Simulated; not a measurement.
Run report: CsKS₂Cl₈, molecular dynamics (part 2 of 3)

CsKS₂Cl₈ (disordered cell, 12 atoms in the cell); DFT with LDA, PAW plane waves, no spin polarisation; cutoff 420 eV, 2×3×2 k-mesh, Fermi–Dirac smearing of 0.05 eV. The structure is a generated disordered packing, not a quenched model of a glass.

Geometry of the input (Å; fractional positions):
```
7.5467  1.0272  1.3382
-0.2913  6.5096  -0.1638
-0.2165  -0.8934  6.8609
K  0.7967  0.6096  0.2707
Cs 0.0881  0.1143  0.6685
S  0.4143  0.3918  0.4117
S  0.0847  0.1862  0.1803
Cl 0.3836  0.8042  0.2675
Cl 0.3025  0.4559  0.0719
Cl 0.4297  0.6174  0.7647
Cl 0.7462  0.9946  0.0188
Cl 0.4082  0.0534  0.0030
Cl 0.6365  0.3198  0.8662
Cl 0.7179  0.1530  0.3963
Cl 0.5507  0.9416  0.6343
```

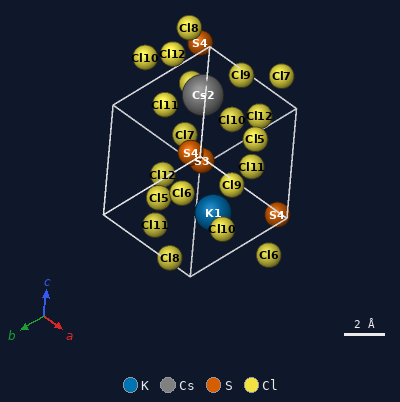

The geometry at step 7 of the log (spheres-only view of the cell of the calculation, seen at an oblique angle; bonded neighbours outside the cell are drawn too; atoms are numbered from 1 in the order of the input).

### File md.tsv
```
# step	time_fs	lagrangian_ev	e_kin_ev	conserved_ev	temperature_k	n_scf	instantaneous_pressure_gpa	pulay_correction_pressure_gpa	volume_ang3	basis_selection	selection_volumetric_strain	selection_max_deviatoric_strain	pulay_correction_read	pulay_correction_kernel_widenings	a_ang	b_ang	c_ang	alpha_deg	beta_deg	gamma_deg	quantum_kinetic_energy_ev	gyration_radius_ang	target_temperature_k	e_deformation_potential
0	0.000000	-1.7091968870e4	1.7062319859e0	nan	1100.0000	12	nan	nan	nan	nan	nan	nan	nan	nan	nan	nan	nan	nan	nan	nan	nan	nan	nan	0.0000000000e0
1	1.000000	-1.7091941519e4	1.5529381846e0	nan	1001.1722	10	nan	nan	nan	nan	nan	nan	nan	nan	nan	nan	nan	nan	nan	nan	nan	nan	nan	0.0000000000e0
2	2.000000	-1.7091918765e4	1.6256857400e0	nan	1048.0722	10	nan	nan	nan	nan	nan	nan	nan	nan	nan	nan	nan	nan	nan	nan	nan	nan	nan	0.0000000000e0
3	3.000000	-1.7091903747e4	1.5737156613e0	nan	1014.5673	10	nan	nan	nan	nan	nan	nan	nan	nan	nan	nan	nan	nan	nan	nan	nan	nan	nan	0.0000000000e0
4	4.000000	-1.7091897135e4	1.4531572544e0	nan	936.8439	10	nan	nan	nan	nan	nan	nan	nan	nan	nan	nan	nan	nan	nan	nan	nan	nan	nan	0.0000000000e0
5	5.000000	-1.7091898850e4	1.6783660069e0	nan	1082.0349	7	nan	nan	nan	nan	nan	nan	nan	nan	nan	nan	nan	nan	nan	nan	nan	nan	nan	0.0000000000e0
6	6.000000	-1.7091907295e4	1.6679287635e0	nan	1075.3061	7	nan	nan	nan	nan	nan	nan	nan	nan	nan	nan	nan	nan	nan	nan	nan	nan	nan	0.0000000000e0
7	7.000000	-1.7091922361e4	1.8825830404e0	nan	1213.6927	8	nan	nan	nan	nan	nan	nan	nan	nan	nan	nan	nan	nan	nan	nan	nan	nan	nan	0.0000000000e0
8	8.000000	-1.7091944736e4	1.8602268474e0	nan	1199.2798	6	nan	nan	nan	nan	nan	nan	nan	nan	nan	nan	nan	nan	nan	nan	nan	nan	nan	0.0000000000e0
9	9.000000	-1.7091973763e4	1.8605997288e0	nan	1199.5202	7	nan	nan	nan	nan	nan	nan	nan	nan	nan	nan	nan	nan	nan	nan	nan	nan	nan	0.0000000000e0
10	10.000000	-1.7092007965e4	1.8625663167e0	nan	1200.7880	10	nan	nan	nan	nan	nan	nan	nan	nan	nan	nan	nan	nan	nan	nan	nan	nan	nan	0.0000000000e0
11	11.000000	-1.7092051075e4	1.8853478230e0	nan	1215.4752	7	nan	nan	nan	nan	nan	nan	nan	nan	nan	nan	nan	nan	nan	nan	nan	nan	nan	0.0000000000e0
12	12.000000	-1.7092099453e4	1.9164460233e0	nan	1235.5240	7	nan	nan	nan	nan	nan	nan	nan	nan	nan	nan	nan	nan	nan	nan	nan	nan	nan	0.0000000000e0
13	13.000000	-1.7092150552e4	2.0455304995e0	nan	1318.7442	7	nan	nan	nan	nan	nan	nan	nan	nan	nan	nan	nan	nan	nan	nan	nan	nan	nan	0.0000000000e0
14	14.000000	-1.7092208522e4	2.1573668715e0	nan	1390.8446	7	nan	nan	nan	nan	nan	nan	nan	nan	nan	nan	nan	nan	nan	nan	nan	nan	nan	0.0000000000e0
15	15.000000	-1.7092269479e4	2.1980388914e0	nan	1417.0657	7	nan	nan	nan	nan	nan	nan	nan	nan	nan	nan	nan	nan	nan	nan	nan	nan	nan	0.0000000000e0
16	16.000000	-1.7092333559e4	2.1514056051e0	nan	1387.0014	6	nan	nan	nan	nan	nan	nan	nan	nan	nan	nan	nan	nan	nan	nan	nan	nan	nan	0.0000000000e0
17	17.000000	-1.7092404611e4	2.3018166553e0	nan	1483.9707	7	nan	nan	nan	nan	nan	nan	nan	nan	nan	nan	nan	nan	nan	nan	nan	nan	nan	0.0000000000e0
18	18.000000	-1.7092485085e4	2.5457101067e0	nan	1641.2077	6	nan	nan	nan	nan	nan	nan	nan	nan	nan	nan	nan	nan	nan	nan	nan	nan	nan	0.0000000000e0
19	19.000000	-1.7092570377e4	2.6662727568e0	nan	1718.9339	6	nan	nan	nan	nan	nan	nan	nan	nan	nan	nan	nan	nan	nan	nan	nan	nan	nan	0.0000000000e0
20	20.000000	-1.7092655595e4	2.7183629814e0	nan	1752.5162	10	nan	nan	nan	nan	nan	nan	nan	nan	nan	nan	nan	nan	nan	nan	nan	nan	nan	0.0000000000e0
21	21.000000	-1.7092740944e4	2.8096799027e0	nan	1811.3879	7	nan	nan	nan	nan	nan	nan	nan	nan	nan	nan	nan	nan	nan	nan	nan	nan	nan	0.0000000000e0
22	22.000000	-1.7092828353e4	2.8419780110e0	nan	1832.2103	7	nan	nan	nan	nan	nan	nan	nan	nan	nan	nan	nan	nan	nan	nan	nan	nan	nan	0.0000000000e0
23	23.000000	-1.7092918060e4	2.6093110841e0	nan	1682.2110	7	nan	nan	nan	nan	nan	nan	nan	nan	nan	nan	nan	nan	nan	nan	nan	nan	nan	0.0000000000e0
24	24.000000	-1.7093014105e4	2.7244858398e0	nan	1756.4636	7	nan	nan	nan	nan	nan	nan	nan	nan	nan	nan	nan	nan	nan	nan	nan	nan	nan	0.0000000000e0
25	25.000000	-1.7093119608e4	2.7563279268e0	nan	1776.9921	8	nan	nan	nan	nan	nan	nan	nan	nan	nan	nan	nan	nan	nan	nan	nan	nan	nan	0.0000000000e0
26	26.000000	-1.7093230301e4	2.5951325963e0	nan	1673.0702	7	nan	nan	nan	nan	nan	nan	nan	nan	nan	nan	nan	nan	nan	nan	nan	nan	nan	0.0000000000e0
27	27.000000	-1.7093348123e4	2.6934989660e0	nan	1736.4865	7	nan	nan	nan	nan	nan	nan	nan	nan	nan	nan	nan	nan	nan	nan	nan	nan	nan	0.0000000000e0
28	28.000000	-1.7093472747e4	2.8730276681e0	nan	1852.2279	7	nan	nan	nan	nan	nan	nan	nan	nan	nan	nan	nan	nan	nan	nan	nan	nan	nan	0.0000000000e0
29	29.000000	-1.7093599611e4	3.1209431081e0	nan	2012.0578	7	nan	nan	nan	nan	nan	nan	nan	nan	nan	nan	nan	nan	nan	nan	nan	nan	nan	0.0000000000e0
30	30.000000	-1.7093726772e4	3.0367097848e0	nan	1957.7530	11	nan	nan	nan	nan	nan	nan	nan	nan	nan	nan	nan	nan	nan	nan	nan	nan	nan	0.0000000000e0
```

### Trajectory as extended XYZ (Å, eV, eV/Å), 31 frames, from step=0 to step=30
```
12
Lattice="7.5467 1.0272 1.3382 -0.2913 6.5096 -0.1638 -0.2165 -0.8934 6.8609" Properties=species:S:1:pos:R:3:forces:R:3 step=0 time_fs=0.0 energy=-17091.96887 temperature=1100.0
K     5.7761    4.5450    2.8233   -0.3809  -0.0349  -0.1917
Cs    0.4866    0.2372    4.6853    0.0673  -0.0498   0.0617
S     2.9236    2.6085    3.3151    0.0843   1.1967  -0.1151
S     0.5459    1.1380    1.3199    0.6594   0.1349  -0.4347
Cl    2.6029    5.3899    2.2172    0.2334  -0.2769   0.5621
Cl    2.1342    3.2139    0.8233   -1.5921  -0.5177   1.0168
Cl    2.8975    3.7769    5.7207    0.4614  -0.1742  -1.2056
Cl    5.3373    7.2241    0.9647    0.9782  -0.2230  -0.8530
Cl    3.0644    0.7645    0.5582   -1.6876  -0.6069   1.0046
Cl    4.5230    1.9618    6.7424    1.0938   0.6643   0.2143
Cl    5.2877    1.3794    3.6548    0.0205   0.4291   0.6686
Cl    3.7446    6.1287    4.9345    0.0623  -0.5416  -0.7280
12
Lattice="7.5467 1.0272 1.3382 -0.2913 6.5096 -0.1638 -0.2165 -0.8934 6.8609" Properties=species:S:1:pos:R:3:forces:R:3 step=1 time_fs=1.0 energy=-17091.94152 temperature=1001.2
K     5.7817    4.5440    2.8162   -0.3802  -0.0378  -0.1921
Cs    0.4842    0.2365    4.6828    0.0655  -0.0484   0.0665
S     2.9250    2.6110    3.3095    0.0843   1.1770  -0.1551
S     0.5424    1.1408    1.3204    0.6555   0.1699  -0.4470
Cl    2.6058    5.3888    2.2198    0.2482  -0.2470   0.6030
Cl    2.1284    3.2183    0.8259   -1.6187  -0.5821   1.0282
Cl    2.8966    3.7778    5.7268    0.4591  -0.1909  -1.1783
Cl    5.3385    7.2170    0.9686    1.0025  -0.2227  -0.8472
Cl    3.0720    0.7581    0.5531   -1.6795  -0.6332   0.9955
Cl    4.5199    1.9681    6.7442    1.1079   0.6749   0.1995
Cl    5.2890    1.3769    3.6494    0.0057   0.4320   0.6882
Cl    3.7428    6.1322    4.9512    0.0497  -0.4917  -0.7611
12
Lattice="7.5467 1.0272 1.3382 -0.2913 6.5096 -0.1638 -0.2165 -0.8934 6.8609" Properties=species:S:1:pos:R:3:forces:R:3 step=2 time_fs=2.0 energy=-17091.91876 temperature=1048.1
K     5.7864    4.5429    2.8078   -0.3787  -0.0415  -0.1923
Cs    0.4813    0.2358    4.6804    0.0640  -0.0469   0.0705
S     2.9262    2.6148    3.3045    0.0798   1.1629  -0.1904
S     0.5388    1.1433    1.3207    0.6520   0.2053  -0.4595
Cl    2.6084    5.3871    2.2219    0.2624  -0.2149   0.6423
Cl    2.1226    3.2219    0.8286   -1.6426  -0.6475   1.0369
Cl    2.8958    3.7792    5.7329    0.4559  -0.2124  -1.1545
Cl    5.3394    7.2099    0.9732    1.0279  -0.2216  -0.8393
Cl    3.0791    0.7513    0.5478   -1.6723  -0.6613   0.9832
Cl    4.5177    1.9738    6.7456    1.1187   0.6851   0.1869
Cl    5.2906    1.3743    3.6451   -0.0055   0.4297   0.7074
Cl    3.7419    6.1345    4.9676    0.0386  -0.4370  -0.7913
12
Lattice="7.5467 1.0272 1.3382 -0.2913 6.5096 -0.1638 -0.2165 -0.8934 6.8609" Properties=species:S:1:pos:R:3:forces:R:3 step=3 time_fs=3.0 energy=-17091.90375 temperature=1014.6
K     5.7902    4.5414    2.7980   -0.3764  -0.0455  -0.1927
Cs    0.4789    0.2352    4.6777    0.0621  -0.0458   0.0740
S     2.9278    2.6194    3.3001    0.0727   1.1547  -0.2173
S     0.5356    1.1457    1.3204    0.6500   0.2444  -0.4728
Cl    2.6113    5.3854    2.2236    0.2754  -0.1815   0.6780
Cl    2.1163    3.2244    0.8320   -1.6653  -0.7140   1.0453
Cl    2.8950    3.7801    5.7383    0.4514  -0.2433  -1.1353
Cl    5.3403    7.2025    0.9777    1.0552  -0.2196  -0.8270
Cl    3.0860    0.7441    0.5418   -1.6640  -0.6949   0.9639
Cl    4.5165    1.9791    6.7474    1.1249   0.6955   0.1782
Cl    5.2925    1.3720    3.6421   -0.0145   0.4240   0.7239
Cl    3.7420    6.1361    4.9841    0.0284  -0.3741  -0.8182
12
Lattice="7.5467 1.0272 1.3382 -0.2913 6.5096 -0.1638 -0.2165 -0.8934 6.8609" Properties=species:S:1:pos:R:3:forces:R:3 step=4 time_fs=4.0 energy=-17091.89713 temperature=936.8
K     5.7935    4.5401    2.7882   -0.3736  -0.0498  -0.1933
Cs    0.4771    0.2346    4.6752    0.0598  -0.0449   0.0770
S     2.9290    2.6246    3.2969    0.0634   1.1522  -0.2354
S     0.5327    1.1482    1.3197    0.6505   0.2858  -0.4863
Cl    2.6145    5.3834    2.2254    0.2868  -0.1467   0.7097
Cl    2.1091    3.2265    0.8355   -1.6872  -0.7833   1.0535
Cl    2.8943    3.7808    5.7431    0.4469  -0.2819  -1.1226
Cl    5.3413    7.1952    0.9815    1.0817  -0.2144  -0.8113
Cl    3.0921    0.7362    0.5348   -1.6540  -0.7308   0.9357
Cl    4.5160    1.9844    6.7497    1.1275   0.7040   0.1740
Cl    5.2942    1.3702    3.6401   -0.0197   0.4161   0.7362
Cl    3.7432    6.1374    4.9994    0.0179  -0.3063  -0.8371
12
Lattice="7.5467 1.0272 1.3382 -0.2913 6.5096 -0.1638 -0.2165 -0.8934 6.8609" Properties=species:S:1:pos:R:3:forces:R:3 step=5 time_fs=5.0 energy=-17091.89885 temperature=1082.0
K     5.7964    4.5395    2.7783   -0.3704  -0.0540  -0.1941
Cs    0.4750    0.2338    4.6728    0.0574  -0.0437   0.0797
S     2.9308    2.6313    3.2944    0.0543   1.1534  -0.2435
S     0.5299    1.1518    1.3190    0.6539   0.3313  -0.5013
Cl    2.6180    5.3817    2.2265    0.2972  -0.1100   0.7389
Cl    2.1010    3.2285    0.8389   -1.7109  -0.8604   1.0600
Cl    2.8937    3.7816    5.7472    0.4429  -0.3265  -1.1159
Cl    5.3428    7.1868    0.9841    1.1078  -0.2102  -0.7933
Cl    3.0977    0.7274    0.5272   -1.6411  -0.7658   0.9015
Cl    4.5153    1.9899    6.7522    1.1269   0.7093   0.1721
Cl    5.2962    1.3696    3.6376   -0.0245   0.4101   0.7460
Cl    3.7452    6.1385    5.0138    0.0065  -0.2335  -0.8500
12
Lattice="7.5467 1.0272 1.3382 -0.2913 6.5096 -0.1638 -0.2165 -0.8934 6.8609" Properties=species:S:1:pos:R:3:forces:R:3 step=6 time_fs=6.0 energy=-17091.90730 temperature=1075.3
K     5.7988    4.5390    2.7680   -0.3666  -0.0587  -0.1950
Cs    0.4730    0.2326    4.6704    0.0550  -0.0425   0.0830
S     2.9338    2.6386    3.2929    0.0470   1.1570  -0.2416
S     0.5279    1.1560    1.3188    0.6600   0.3823  -0.5192
Cl    2.6228    5.3805    2.2269    0.3056  -0.0736   0.7642
Cl    2.0918    3.2301    0.8431   -1.7355  -0.9427   1.0662
Cl    2.8930    3.7825    5.7505    0.4383  -0.3752  -1.1155
Cl    5.3445    7.1772    0.9864    1.1357  -0.2095  -0.7742
Cl    3.1040    0.7183    0.5202   -1.6243  -0.8001   0.8635
Cl    4.5141    1.9956    6.7544    1.1226   0.7132   0.1728
Cl    5.2982    1.3698    3.6346   -0.0316   0.4073   0.7540
Cl    3.7475    6.1399    5.0276   -0.0061  -0.1574  -0.8583
12
Lattice="7.5467 1.0272 1.3382 -0.2913 6.5096 -0.1638 -0.2165 -0.8934 6.8609" Properties=species:S:1:pos:R:3:forces:R:3 step=7 time_fs=7.0 energy=-17091.92236 temperature=1213.7
K     5.8011    4.5381    2.7573   -0.3622  -0.0635  -0.1959
Cs    0.4715    0.2311    4.6681    0.0530  -0.0413   0.0868
S     2.9382    2.6460    3.2916    0.0413   1.1609  -0.2362
S     0.5268    1.1594    1.3188    0.6677   0.4381  -0.5400
Cl    2.6282    5.3796    2.2283    0.3124  -0.0401   0.7852
Cl    2.0816    3.2312    0.8485   -1.7576  -1.0263   1.0747
Cl    2.8927    3.7834    5.7533    0.4347  -0.4291  -1.1156
Cl    5.3463    7.1683    0.9890    1.1672  -0.2088  -0.7559
Cl    3.1112    0.7086    0.5134   -1.6064  -0.8336   0.8198
Cl    4.5129    2.0021    6.7559    1.1125   0.7158   0.1758
Cl    5.3001    1.3703    3.6318   -0.0423   0.4056   0.7625
Cl    3.7500    6.1413    5.0411   -0.0203  -0.0778  -0.8612
12
Lattice="7.5467 1.0272 1.3382 -0.2913 6.5096 -0.1638 -0.2165 -0.8934 6.8609" Properties=species:S:1:pos:R:3:forces:R:3 step=8 time_fs=8.0 energy=-17091.94474 temperature=1199.3
K     5.8034    4.5366    2.7462   -0.3574  -0.0681  -0.1971
Cs    0.4704    0.2298    4.6655    0.0513  -0.0399   0.0916
S     2.9435    2.6538    3.2895    0.0370   1.1628  -0.2322
S     0.5260    1.1623    1.3191    0.6774   0.4968  -0.5629
Cl    2.6330    5.3795    2.2314    0.3184  -0.0101   0.8030
Cl    2.0703    3.2323    0.8544   -1.7733  -1.1094   1.0832
Cl    2.8934    3.7843    5.7560    0.4335  -0.4890  -1.1107
Cl    5.3488    7.1607    0.9913    1.2011  -0.2059  -0.7380
Cl    3.1187    0.6982    0.5066   -1.5899  -0.8628   0.7694
Cl    4.5124    2.0095    6.7567    1.0946   0.7147   0.1798
Cl    5.3018    1.3709    3.6287   -0.0569   0.4038   0.7727
Cl    3.7520    6.1425    5.0547   -0.0358   0.0071  -0.8589
12
Lattice="7.5467 1.0272 1.3382 -0.2913 6.5096 -0.1638 -0.2165 -0.8934 6.8609" Properties=species:S:1:pos:R:3:forces:R:3 step=9 time_fs=9.0 energy=-17091.97376 temperature=1199.5
K     5.8056    4.5350    2.7353   -0.3526  -0.0723  -0.1981
Cs    0.4695    0.2284    4.6626    0.0499  -0.0382   0.0962
S     2.9496    2.6621    3.2864    0.0351   1.1625  -0.2314
S     0.5254    1.1652    1.3193    0.6889   0.5539  -0.5855
Cl    2.6375    5.3789    2.2350    0.3227   0.0166   0.8178
Cl    2.0589    3.2337    0.8602   -1.7837  -1.1906   1.0941
Cl    2.8957    3.7851    5.7587    0.4366  -0.5487  -1.1036
Cl    5.3524    7.1535    0.9931    1.2337  -0.2012  -0.7217
Cl    3.1255    0.6883    0.4999   -1.5755  -0.8844   0.7174
Cl    4.5122    2.0171    6.7570    1.0717   0.7107   0.1847
Cl    5.3031    1.3713    3.6255   -0.0758   0.4017   0.7828
Cl    3.7530    6.1438    5.0679   -0.0510   0.0900  -0.8526
12
Lattice="7.5467 1.0272 1.3382 -0.2913 6.5096 -0.1638 -0.2165 -0.8934 6.8609" Properties=species:S:1:pos:R:3:forces:R:3 step=10 time_fs=10.0 energy=-17092.00797 temperature=1200.8
K     5.8074    4.5329    2.7250   -0.3476  -0.0758  -0.1988
Cs    0.4688    0.2270    4.6601    0.0484  -0.0364   0.1000
S     2.9562    2.6717    3.2830    0.0328   1.1632  -0.2285
S     0.5245    1.1680    1.3195    0.7014   0.6103  -0.6077
Cl    2.6417    5.3782    2.2381    0.3251   0.0404   0.8298
Cl    2.0472    3.2348    0.8663   -1.7922  -1.2725   1.1096
Cl    2.8993    3.7857    5.7612    0.4440  -0.6107  -1.0997
Cl    5.3557    7.1460    0.9944    1.2664  -0.1969  -0.7078
Cl    3.1311    0.6786    0.4932   -1.5647  -0.8987   0.6649
Cl    4.5113    2.0247    6.7585    1.0465   0.7055   0.1898
Cl    5.3041    1.3718    3.6217   -0.0958   0.3995   0.7951
Cl    3.7535    6.1453    5.0808   -0.0641   0.1720  -0.8466
12
Lattice="7.5467 1.0272 1.3382 -0.2913 6.5096 -0.1638 -0.2165 -0.8934 6.8609" Properties=species:S:1:pos:R:3:forces:R:3 step=11 time_fs=11.0 energy=-17092.05107 temperature=1215.5
K     5.8087    4.5306    2.7154   -0.3432  -0.0783  -0.1992
Cs    0.4681    0.2255    4.6574    0.0471  -0.0346   0.1032
S     2.9632    2.6822    3.2798    0.0301   1.1667  -0.2190
S     0.5235    1.1710    1.3193    0.7164   0.6681  -0.6297
Cl    2.6452    5.3780    2.2411    0.3256   0.0590   0.8363
Cl    2.0349    3.2349    0.8730   -1.7975  -1.3513   1.1291
Cl    2.9039    3.7854    5.7628    0.4542  -0.6787  -1.0991
Cl    5.3590    7.1392    0.9949    1.2994  -0.1937  -0.6957
Cl    3.1354    0.6691    0.4864   -1.5558  -0.9087   0.6088
Cl    4.5107    2.0321    6.7610    1.0157   0.7001   0.1962
Cl    5.3052    1.3728    3.6172   -0.1169   0.3971   0.8100
Cl    3.7540    6.1465    5.0936   -0.0752   0.2544  -0.8410
12
Lattice="7.5467 1.0272 1.3382 -0.2913 6.5096 -0.1638 -0.2165 -0.8934 6.8609" Properties=species:S:1:pos:R:3:forces:R:3 step=12 time_fs=12.0 energy=-17092.09945 temperature=1235.5
K     5.8101    4.5277    2.7062   -0.3394  -0.0799  -0.1992
Cs    0.4674    0.2237    4.6548    0.0464  -0.0328   0.1056
S     2.9704    2.6938    3.2764    0.0280   1.1719  -0.2053
S     0.5229    1.1745    1.3188    0.7353   0.7261  -0.6511
Cl    2.6481    5.3780    2.2437    0.3246   0.0703   0.8393
Cl    2.0218    3.2342    0.8798   -1.7979  -1.4239   1.1463
Cl    2.9097    3.7851    5.7641    0.4639  -0.7451  -1.0995
Cl    5.3626    7.1331    0.9963    1.3320  -0.1934  -0.6861
Cl    3.1396    0.6610    0.4801   -1.5516  -0.9125   0.5579
Cl    4.5109    2.0394    6.7631    0.9796   0.6926   0.2030
Cl    5.3065    1.3745    3.6120   -0.1406   0.3933   0.8271
Cl    3.7555    6.1464    5.1062   -0.0803   0.3333  -0.8380
12
Lattice="7.5467 1.0272 1.3382 -0.2913 6.5096 -0.1638 -0.2165 -0.8934 6.8609" Properties=species:S:1:pos:R:3:forces:R:3 step=13 time_fs=13.0 energy=-17092.15055 temperature=1318.7
K     5.8118    4.5244    2.6970   -0.3358  -0.0805  -0.1992
Cs    0.4670    0.2213    4.6525    0.0455  -0.0308   0.1066
S     2.9777    2.7070    3.2737    0.0303   1.1767  -0.1871
S     0.5226    1.1789    1.3177    0.7592   0.7842  -0.6717
Cl    2.6509    5.3775    2.2456    0.3225   0.0786   0.8430
Cl    2.0078    3.2340    0.8864   -1.7966  -1.4959   1.1584
Cl    2.9165    3.7856    5.7652    0.4724  -0.8106  -1.1018
Cl    5.3659    7.1276    0.9980    1.3669  -0.1955  -0.6748
Cl    3.1437    0.6542    0.4739   -1.5566  -0.9086   0.5142
Cl    4.5118    2.0466    6.7646    0.9405   0.6841   0.2103
Cl    5.3071    1.3766    3.6070   -0.1687   0.3882   0.8424
Cl    3.7572    6.1457    5.1187   -0.0795   0.4101  -0.8402
12
Lattice="7.5467 1.0272 1.3382 -0.2913 6.5096 -0.1638 -0.2165 -0.8934 6.8609" Properties=species:S:1:pos:R:3:forces:R:3 step=14 time_fs=14.0 energy=-17092.20852 temperature=1390.8
K     5.8136    4.5206    2.6878   -0.3326  -0.0797  -0.1996
Cs    0.4675    0.2190    4.6499    0.0439  -0.0287   0.1060
S     2.9862    2.7212    3.2713    0.0398   1.1790  -0.1631
S     0.5222    1.1845    1.3151    0.7877   0.8437  -0.6914
Cl    2.6536    5.3759    2.2468    0.3190   0.0851   0.8474
Cl    1.9927    3.2340    0.8931   -1.7954  -1.5698   1.1682
Cl    2.9234    3.7858    5.7652    0.4812  -0.8797  -1.1065
Cl    5.3685    7.1226    0.9986    1.4046  -0.1974  -0.6593
Cl    3.1475    0.6485    0.4672   -1.5675  -0.8988   0.4700
Cl    4.5130    2.0540    6.7661    0.8991   0.6757   0.2203
Cl    5.3067    1.3787    3.6030   -0.2029   0.3835   0.8528
Cl    3.7584    6.1449    5.1311   -0.0768   0.4871  -0.8446
```

Cost: the run behind this (12 atoms in its input) took 2.9 min on 2 threads of Arm Neoverse V1. Launch command: `dft run input.yaml --threads 2 --pin off --max-ram 2560MiB --backend cpu --events-out ev --progress --plain --runs-dir out`. The host was shared, so the time is rough. The program was a development build.
